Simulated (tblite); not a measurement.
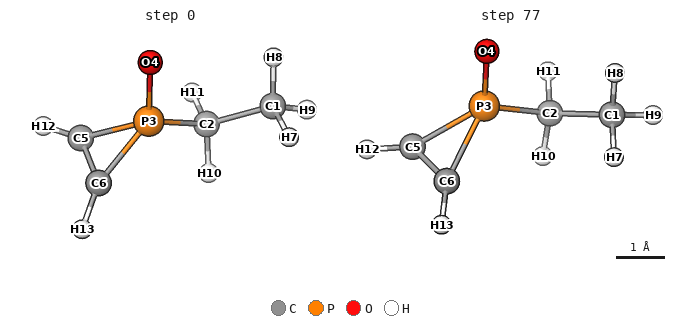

The structure of C$_{4}$H$_{7}$OP before (left) and after (right) a relaxation, at one scale.

A ball-and-stick model, seen from a free direction.

All numbers below come from tblite 0.8.0, GFN2-xTB geometry optimisation, gas phase. 

Q: What changed between the two?

A: The largest move after the best rigid fit is that of H12, 0.64 Å. Largest moves by element: H 0.64 Å, P 0.48 Å, O 0.37 Å, C 0.32 Å. Some distances before and after: P3–C6 1.671 → 1.798 Å, P3–C5 1.708 → 1.797 Å, C5–C6 1.299 → 1.342 Å, C2–P3 1.800 → 1.833 Å. Among the angles between lasting bonds that change: C2–P3–C5 100.1° → 113.9°, O4–P3–C6 132.1° → 124.6°, O4–P3–C5 118.7° → 125.0°. Over 77 geometry steps the energy falls by 17.9 kcal/mol.

Time and hardware: the GFN2-xTB geometry optimisation behind this (13 atoms in its input) took 0.39 s of wall time on one thread of Arm Neoverse V1, with a peak memory of 0.18 GiB. The host was shared, so the time is rough.
